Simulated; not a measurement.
Single-point calculation of HfN

- system: HfN (Fm-3m, 2 atoms in the cell)
- method: DFT, PBEsol, plane waves, PAW

The structure was built on a prototype by a generator; it need not be a known phase. The run did not end well. Figures and captions count atoms from 1; the log counts them from 0 in places.

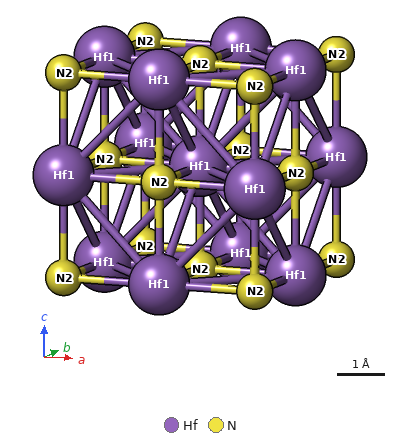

Fig. 1: The input geometry (ball-and-stick view of the cell 4 times as large as that of the calculation, set on its symmetry axes, seen slightly off an axis; atoms are numbered from 1 in the order of the input).

### Outcome

| quantity | value |
| --- | --- |
| outcome | stopped at the time limit |
| space group (tolerance 0.01 Å) | Fm-3m (225) |
| hardware | 2 threads of Intel Xeon (Granite Rapids), 64 GiB of memory available, shared host |
| wall time | 48 s (CPU time 94 s) |
| peak memory | 0.96 GiB |

### What went wrong

Settings chosen away from the usual ones: scf.lower_state_search set to full. The run was cut off by its time limit, so the output is incomplete. The program warns: the k-point mesh lowers the symmetry that the run can use.

### Input file
```yaml
crystal:
  lattice:
    - [3.1830776068, 0.0, 0.0]
    - [0.0, 4.5015515216, 0.0]
    - [1.5915388034, 2.2507757608, 1.5915388034]
  atoms:
    - { symbol: Hf, position: [0.0, 0.5, 0.0] }
    - { symbol: "N", position: [0.0, 0.0, 0.0] }
basis:
  ecutwfc: 420
kpoints:
  mp_grid: { grid: [11, 8, 21] }
hamiltonian:
  xc: pbesol
scf:
  occupations: { method: gaussian, width: 0.1 }
  lower_state_search: full
output:
  forces: true
  eigenvalues: true
  stress: true
```

Command:
```bash
dft run input.yaml --threads 2 --pin off --max-ram 4096MiB --backend cpu --events-out ev --progress --plain --runs-dir out
```

### The program's output
```
Warning: crystal.symmetry: narrowed to the stabiliser of the k-point mesh — unitary ops 48 → 2; excluded 46 operations that carry a point of the 11×8×21 mesh (shift [0, 0, 0]) off the mesh (the run samples exactly the mesh kpoints.mp_grid names, as under crystal.symmetry.detect: false, and its converged state has the mesh's symmetry, not the crystal's; ε∞, the Born charges and the force constants of a linear response (`dielectric:` by the response, `phonons.method: dfpt`) are averaged over those of the crystal's operations that the state keeps within a tolerance, where `mesh_tensors`, `unaveraged_element` or `gamma_mean_max_change_ev_ang2` stands beside them; a row that `dielectric.field_direction` solves alone is averaged likewise, with nothing beside; a Γ-centred mesh of equal divisions is mapped onto itself by every operation and keeps the whole group, as does a half-shifted one under kpoints.further_shifts: images)
the run goes by scf.lower_state_search full: where its kind and settings allow, a search for a lower-energy state can add stability tests and further SCF calculations, which can take many times as long as the SCF (see the manual's entry of the key); standard usually adds fewer, off none
Engine: dft, x86_64-unknown-linux-gnu
Pseudopotentials: kind: paw
Pseudopotential: Hf, paw, valence charge 26, recommended cutoff 420 eV (normal), Hf.paw
Pseudopotential: N, paw, valence charge 5, recommended cutoff 420 eV (normal), N.paw
Functional definition: PBEsol
  exchange = pbesol_x
  correlation = pbesol_c
Crystal: 2 atoms, lattice volume = 22.805 Å³
Basis set: ecut = 420 eV, 459 PW (Γ), exchange–correlation on 48×64×48 points (8 copies of the dense FFT grid, shifted against one another)
Bands: 20, of which v1, the nominal top of the filled ones, is band 16 counted from 1 (15 counted from 0)
Symmetry: 2 space group operations
k-points: 925 of 1848
Non-local potential: Hf, projectors of the file, l = 0: 3, l = 1: 2, l = 2: 2, l = 3: 3
Non-local potential: N, projectors of the file, l = 0: 2, l = 1: 2, l = 2: 1
PAW form: soft (Blöchl's): semilocal exchange-correlation on the pseudo side does not see the compensation charge
PAW frozen core: Hf, regenerated for the run's functional, and the local potential with it (the file was generated under x = pbe(κ = 0.804, μ = 0.2195149727645171), c = pbe(β = 0.06672455060314922))
PAW frozen core: N, regenerated for the run's functional, and the local potential with it (the file was generated under x = pbe(κ = 0.804, μ = 0.2195149727645171), c = pbe(β = 0.06672455060314922))
PAW one-centre angular grid: Hf, 590 points (default); XC on 64 Gauss nodes
PAW one-centre angular grid: N, 110 points (default); XC on 64 Gauss nodes
Initial density: superposition of atomic densities (neutral atoms: chi_scale 0, normalization atom), corrected by the library's trained network
Initial wavefunctions: pseudopotential atomic-orbital guess
Functional: x = pbesol(κ = 0.804, μ = 0.12345679012345678), c = pbesol(β = 0.046)
SCF iter   1: F=—  HF=-15980.249531 eV  |F-HF|=—  |Δ(HF+E_count)|=         —  Δρ=8.57e-3  dr2=1.47e-2  ethr=1.77e-3  ⟨swp⟩=4.9  Hψ=78736  notcnv=0
preconditioner: auto → Kerker (q_TF=auto, 2.872 Å⁻¹)  [metal: Δε(μ)=0.003 eV  Ē_g=19.009 eV  σ=0.100 eV  W_gap=0.02  n_scr=14 (ndim 8)  ℏωp=41.9 eV  f_vac=0.000  D(μ)=0.71/eV (n_scr^D=0)]
SCF iter   2: F=—  HF=-15980.245583 eV  |F-HF|=—  |Δ(HF+E_count)|=   3.95e-3  Δρ=2.39e-3  dr2=9.51e-4  ethr=4.75e-5  ⟨swp⟩=1.6  Hψ=27263  notcnv=0
SCF iter   3: F=—  HF=-15980.245374 eV  |F-HF|=—  |Δ(HF+E_count)|=   2.09e-4  Δρ=8.83e-4  dr2=1.16e-4  ethr=3.07e-6  ⟨swp⟩=2.0  Hψ=21353  notcnv=0
SCF iter   4: F=—  HF=-15980.245360 eV  |F-HF|=—  |Δ(HF+E_count)|=   1.41e-5  Δρ=3.14e-4  dr2=1.48e-5  ethr=3.74e-7  ⟨swp⟩=2.0  Hψ=32513  notcnv=0
SCF iter   5: F=—  HF=-15980.245335 eV  |F-HF|=—  |Δ(HF+E_count)|=   2.44e-5  Δρ=9.10e-5  dr2=1.31e-6  ethr=4.77e-8  ⟨swp⟩=2.1  Hψ=32524  notcnv=0
SCF iter   6: F=—  HF=-15980.245337 eV  |F-HF|=—  |Δ(HF+E_count)|=   1.40e-6  Δρ=2.02e-5  dr2=5.60e-8  ethr=3.23e-10  ⟨swp⟩=4.9  Hψ=92868  notcnv=0
SCF iter   7: F=-15980.245336 eV  HF=-15980.245336 eV  |F-HF|=5.35e-9  |Δ(HF+E_count)|=   4.77e-8  Δρ=4.39e-6  dr2=3.08e-9  ethr=1.81e-10  ⟨swp⟩=5.0  Hψ=68533  notcnv=0
SCF 1 converged in 7 iterations: F = -15980.245336 eV  dr2 = 3.08e-9
  greatest PAW one-centre occupation: 0.998 electrons in one spin orbital (limit 2), on the Hf atom at site 0 (counted from 0), in its partial waves of l = 3
Symmetry: 1 space group operations
k-points: 925 of 1848 (time reversal used)
Initial density: read from a saved state, or passed on in memory by an earlier SCF of this step, an earlier step, the calling program or the single point that the run made first
iter 1 solved again at ethr=7.50e-9 eV; its pass at ethr=3.10e-3 eV (dr2=2.33e-6 eV) is discarded
SCF iter   1: F=—  HF=-15980.245336 eV  |F-HF|=—  |Δ(HF+E_count)|=         —  Δρ=4.52e-6  dr2=3.36e-9  ethr=7.50e-9  ⟨swp⟩=3.7  Hψ=137227  notcnv=0
preconditioner: auto → Kerker (q_TF=auto, 2.872 Å⁻¹)  [metal: Δε(μ)=0.003 eV  Ē_g=19.042 eV  σ=0.100 eV  W_gap=0.01  n_scr=14 (ndim 8)  ℏωp=41.9 eV  f_vac=0.000  D(μ)=0.71/eV (n_scr^D=0)]
SCF iter   2: F=-15980.245336 eV  HF=-15980.245336 eV  |F-HF|=2.51e-10  |Δ(HF+E_count)|=   2.60e-9  Δρ=3.62e-6  dr2=1.71e-9  ethr=1.09e-11  ⟨swp⟩=4.0  Hψ=57143  notcnv=0
SCF 2 converged in 2 iterations: F = -15980.245336 eV  dr2 = 1.71e-9
Step cancelled. What follows is not a result of the run: it is the report of the last solve that finished, which converged after 2 SCF iterations.
Free energy (F): -15980.245336 eV
Harris-Foulkes:  -15980.245336 eV  (|F-HF|=2.51e-10)
Internal energy: -15980.241803 eV  (E = F + TS)
E sigma→0 (E₀):  -15980.243570 eV
Entropy (-TS):   -0.003533 eV (-1.767 meV/atom)
Fermi energy:    23.973127 eV
--- Per-component energies (eV) ---
  E_band       = 186.925590
  E_kinetic    = 557.420462
  E_local      = -4693.712562  (includes V_loc(G=0)·N_el)
  E_nonlocal   = -1192.584151
  E_hartree    = 2229.761225
  E_xc         = -359.058531
  E_vxc        = -344.586258  (∫ρ·V_xc dr)
  E_paw        = -6929.703703  (= ΣΔE_a)
  E_vpaw       = 1400.863136  (= ΣTr[D̂ρ^β])
  E_aug_tail   = 0.000093  (compensation charges beyond the density's cutoff)
  E_ewald      = -5593.643828
  E_core_change = 1.279190  (= ΣΔE_core)
  E_smearing   = -0.003533  (= −TS)
  E_closure    = -0.000000  (closes the sum)
  Σ components = -15980.245336   (vs F -15980.245336, Δ=0.00e0)
End of that report.
Error: SIGTERM received: cancelled by the caller after 13 completed passes of a stability check
```
